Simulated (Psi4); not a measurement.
# Run report: CHF3, geometry relaxation (part 1 of 2)

CHF3, SMILES FC(F)F, computed with PBE0/def2-TZVP, RKS, dispersion D4 (Psi4 1.11).

The geometry comes from this level: PBE0-D4/def2-TZVP.

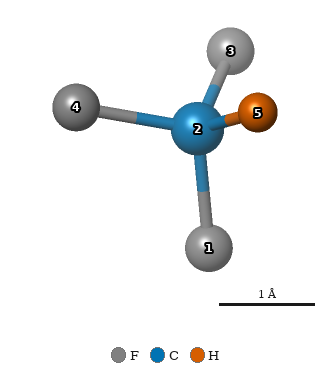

The input geometry (ball-and-stick view, seen at an oblique angle; atoms are numbered from 1 in the order of the input). Bond lengths as drawn: C–F 1.33 Å and C–H 1.09 Å.

Key numbers:

- outcome: converged
- total energy: −338.067247 hartree
- dispersion energy: −0.001407 hartree
- basis functions: 130
- HOMO: −11.34 eV
- LUMO: 1.97 eV
- dipole moment: 1.55 D
- hardware: 1 thread of Intel Xeon (Granite Rapids), 32 GiB of memory available, shared host
- wall time: 7.5 s
- peak memory: 0.6 GiB

The input (chf3.py):
```python
import psi4

psi4.set_memory('1600 MB')
psi4.set_num_threads(1)
psi4.core.set_output_file('chf3.out', False)

geom = psi4.geometry("""
0 1
F     -0.668650    -0.329700     1.079190
C      0.019500     0.056360     0.006820
F      1.047350    -0.773770    -0.157470
F     -0.772570    -0.035090    -1.059420
H      0.374370     1.082210     0.130870
""")

options = {'basis': 'def2-TZVP', 'geom_maxiter': 60}
psi4.set_options(options)

e, wfn = psi4.optimize('pbe0-d4', return_wfn=True)
print('E =', round(e, 9))
print(geom.to_string(dtype='xyz', units='Angstrom'))
```

Launched with:
```bash
python chf3.py
```

The program's output:
```
gradient() will perform analytic gradient computation.

   => Loading Basis Set <=

    Name: DEF2-TZVP
    Role: ORBITAL
    Keyword: BASIS

   => PBE0-D4(BJ,EEQ)ATM: Empirical Dispersion <=

        a1 =       0.400856
        a2 =       5.029288
       alp =      16.000000
        s6 =       1.000000
        s8 =       1.200655
        s9 =       1.000000
        ga =       3.000000
        gc =       2.000000
        wf =       6.000000

         ---------------------------------------------------------
                                   SCF
                              RKS Reference
                        1 Threads,   1525 MiB Core
         ---------------------------------------------------------

  ==> Geometry <==

    Molecular point group: c1
    Full point group: C1

    Geometry (in Angstrom), charge = 0, multiplicity = 1:

       Center              X                  Y                   Z               Mass
    ------------   -----------------  -----------------  -----------------  -----------------
         F           -0.570488518238    -0.045943392691     1.113507741652    18.998403162730
         C            0.117661481762     0.340116607309     0.041137741652    12.000000000000
         F            1.145511481762    -0.490013392691    -0.123152258348    18.998403162730
         F           -0.674408518238     0.248666607309    -1.025102258348    18.998403162730
         H            0.472531481762     1.365966607309     0.165187741652     1.007825032230

  Running in c1 symmetry.

  Rotational constants: A =      0.34634  B =      0.34634  C =      0.18995 [cm^-1]
  Rotational constants: A =  10383.15906  B =  10382.94426  C =   5694.66968 [MHz]
  Nuclear repulsion =  133.952934315841190

  Charge       = 0
  Multiplicity = 1
  Electrons    = 34
  Nalpha       = 17
  Nbeta        = 17

  ==> Algorithm <==

  SCF Algorithm Type is DF.
  DIIS enabled.
  MOM disabled.
  Fractional occupation disabled.
  Guess Type is SAD.
  Energy threshold   = 1.00e-08
  Density threshold  = 1.00e-08
  Integral threshold = 1.00e-12

  ==> Primary Basis <==

  Basis Set: DEF2-TZVP
    Blend: DEF2-TZVP
    Number of shells: 48
    Number of basis functions: 130
    Number of Cartesian functions: 150
    Spherical Harmonics?: true
    Max angular momentum: 3

  ==> DFT Potential <==

   => LibXC <=

    Version 7.1.2

   => Composite Functional: PBE0-D4BJEEQATM <=

    PBE0-d4bjeeqatm Hyb-GGA Exchange-Correlation Functional

    Deriv               =              1
    GGA                 =           TRUE
    Meta                =          FALSE

    Exchange Hybrid     =           TRUE
    MP2 Hybrid          =          FALSE

   => Exchange Functionals <=

    0.7500   Perdew, Burke & Ernzerhof

   => Exact (HF) Exchange <=

    0.2500               HF

   => Correlation Functionals <=

    1.0000   Perdew, Burke & Ernzerhof

   => LibXC Density Thresholds  <==

    XC_HYB_GGA_XC_PBEH:  1.00E-15

   => Molecular Quadrature <=

    Radial Scheme          =       TREUTLER
    Pruning Scheme         =           NONE
    Nuclear Scheme         =       TREUTLER

    Blocking Scheme        =         OCTREE
    BS radius alpha        =              1
    Pruning alpha          =              1
    Radial Points          =             75
    Spherical Points       =            302
    Total Points           =         109670
    Total Blocks           =            874
    Max Points             =            256
    Max Functions          =            127
    Weights Tolerance      =       1.00E-15

   => Loading Basis Set <=

    Name: (DEF2-TZVP AUX)
    Role: JKFIT
    Keyword: DF_BASIS_SCF

  ==> Integral Setup <==

  DFHelper Memory: AOs need 0.045 GiB; user supplied 0.785 GiB.
  SCF_SUBTYPE=INCORE selected. In-core MEM_DF algorithm will be used.
  Using in-core AOs.

  ==> MemDFJK: Density-Fitted J/K Matrices <==

    J tasked:                   Yes
    K tasked:                   Yes
    wK tasked:                   No
    Memory [MiB]:               804
    Algorithm:                 Core
    Schwarz Cutoff:           1E-12
    Mask sparsity (%):       1.2544
    Fitting Condition:        1E-10

   => Auxiliary Basis Set <=

  Basis Set: (DEF2-TZVP AUX)
    Blend: DEF2-UNIVERSAL-JKFIT
    Number of shells: 106
    Number of basis functions: 324
    Number of Cartesian functions: 388
    Spherical Harmonics?: true
    Max angular momentum: 4

  Cached 100.0% of DFT collocation blocks in 0.332 [GiB].

  Minimum eigenvalue in the overlap matrix is 1.9714560783E-03.
  Reciprocal condition number of the overlap matrix is 3.2161187333E-04.
    Using symmetric orthogonalization.

  ==> Pre-Iterations <==

  SCF Guess: Superposition of Atomic Densities via on-the-fly atomic UHF (no occupation information).

   -------------------------
    Irrep   Nso     Nmo
   -------------------------
     A        130     130
   -------------------------
    Total     130     130
   -------------------------

  ==> Iterations <==

                           Total Energy        Delta E     RMS |[F,P]|

   @DF-RKS iter SAD:  -337.77951248913018   -3.37780e+02   0.00000e+00
   @DF-RKS iter   1:  -338.01653922487549   -2.37027e-01   3.34348e-03 DIIS/ADIIS
   @DF-RKS iter   2:  -337.99156107951302    2.49781e-02   4.13797e-03 DIIS/ADIIS
   @DF-RKS iter   3:  -338.06652441812190   -7.49633e-02   3.30185e-04 DIIS/ADIIS
   @DF-RKS iter   4:  -338.06720651698129   -6.82099e-04   8.04832e-05 DIIS
   @DF-RKS iter   5:  -338.06724664113318   -4.01242e-05   9.56158e-06 DIIS
   @DF-RKS iter   6:  -338.06724714248395   -5.01351e-07   1.26254e-06 DIIS
   @DF-RKS iter   7:  -338.06724715055196   -8.06801e-09   1.76149e-07 DIIS
   @DF-RKS iter   8:  -338.06724715071761   -1.65642e-10   2.81204e-08 DIIS
   @DF-RKS iter   9:  -338.06724715072090   -3.29692e-12   1.56322e-08 DIIS
   @DF-RKS iter  10:  -338.06724715072176   -8.52651e-13   4.71109e-09 DIIS
  Energy and wave function converged.

  ==> Post-Iterations <==

   Electrons on quadrature grid:
      Ntotal   =   34.0000077711 ; deviation = 7.771e-06

    Orbital Energies [Eh]
    ---------------------

    Doubly Occupied:

       1A    -24.811665     2A    -24.811664     3A    -24.811660
       4A    -10.472986     5A     -1.361244     6A     -1.271110
       7A     -1.271107     8A     -0.750189     9A     -0.634337
      10A     -0.622475    11A     -0.622474    12A     -0.497936
      13A     -0.497935    14A     -0.461357    15A     -0.461356
      16A     -0.439266    17A     -0.416855

    Virtual:

      18A      0.072386    19A      0.115377    20A      0.115379
      21A      0.142384    22A      0.255075    23A      0.261271
      24A      0.261273    25A      0.280948    26A      0.423421
      27A      0.483564    28A      0.483566    29A      0.527716
      30A      0.534113    31A      0.534123    32A      0.690092
      33A      0.708246    34A      0.708251    35A      0.789554
      36A      0.823035    37A      0.823041    38A      0.892292
      39A      0.892299    40A      0.911741    41A      0.951886
      42A      0.991852    43A      0.991856    44A      1.359230
      45A      1.563953    46A      1.563955    47A      1.584866
      48A      1.804728    49A      1.832612    50A      1.832625
      51A      1.878559    52A      1.925773    53A      1.925775
      54A      2.114615    55A      2.231957    56A      2.231963
      57A      2.301197    58A      2.301204    59A      2.352927
      60A      2.431934    61A      2.431941    62A      2.460324
      63A      2.555603    64A      2.665767    65A      2.665773
      66A      2.835964    67A      2.944802    68A      2.944813
      69A      3.112017    70A      3.112024    71A      3.116924
      72A      3.156421    73A      3.156425    74A      3.262515
      75A      3.349859    76A      3.349863    77A      3.474293
      78A      3.670614    79A      3.670619    80A      3.743790
      81A      3.743798    82A      3.750360    83A      3.792035
      84A      3.868982    85A      3.868992    86A      3.929003
      87A      4.163853    88A      4.861064    89A      5.097622
      90A      5.097642    91A      6.803050    92A      6.840386
      93A      6.840395    94A      6.844146    95A      6.845327
      96A      6.845337    97A      6.852374    98A      6.852395
      99A      6.857543   100A      6.966638   101A      6.966651
     102A      6.967288   103A      7.056203   104A      7.056211
     105A      7.146243   106A      7.327173   107A      7.327174
     108A      7.395362   109A      7.547061   110A      7.571619
     111A      7.571631   112A      8.288489   113A      8.288530
     114A      8.322130   115A      8.416705   116A      8.416795
     117A      8.471466   118A      8.709805   119A      8.733342
     120A      8.733354   121A      8.846203   122A      8.925705
     123A      8.973842   124A      8.973872   125A      9.020017
     126A      9.020062   127A     22.790955   128A     56.987051
     129A     56.987057   130A     57.170194

    Final Occupation by Irrep:
              A
    DOCC [    17 ]
    NA   [    17 ]
    NB   [    17 ]

  @DF-RKS Final Energy:  -338.06724715072176

   => Energetics <=

    Nuclear Repulsion Energy =            133.9529343158411905
    One-Electron Energy =                -735.6859368900843492
    Two-Electron Energy =                 291.6317579034389382
    DFT Exchange-Correlation Energy =     -27.9645958686777121
    Empirical Dispersion Energy =          -0.0014066112398279
    VV10 Nonlocal Energy =                  0.0000000000000000
    Total Energy =                       -338.0672471507217551

Computation Completed

Properties will be evaluated at   0.000000,   0.000000,   0.000000 [a0]

Properties computed using the SCF density matrix

 Multipole Moments:

 ------------------------------------------------------------------------------------
     Multipole            Electronic (a.u.)      Nuclear  (a.u.)        Total (a.u.)
 ------------------------------------------------------------------------------------

 L = 1.  Multiply by 2.5417464519 to convert [e a0] to [Debye]
 Dipole X            :         -0.3380473            0.5367396            0.1986924
 Dipole Y            :         -0.9772089            1.5515684            0.5743595
 Dipole Z            :         -0.1181592            0.1876370            0.0694778
 Magnitude           :                                                    0.6117145

 ------------------------------------------------------------------------------------

	total time  =          5 seconds =       0.08 minutes
```
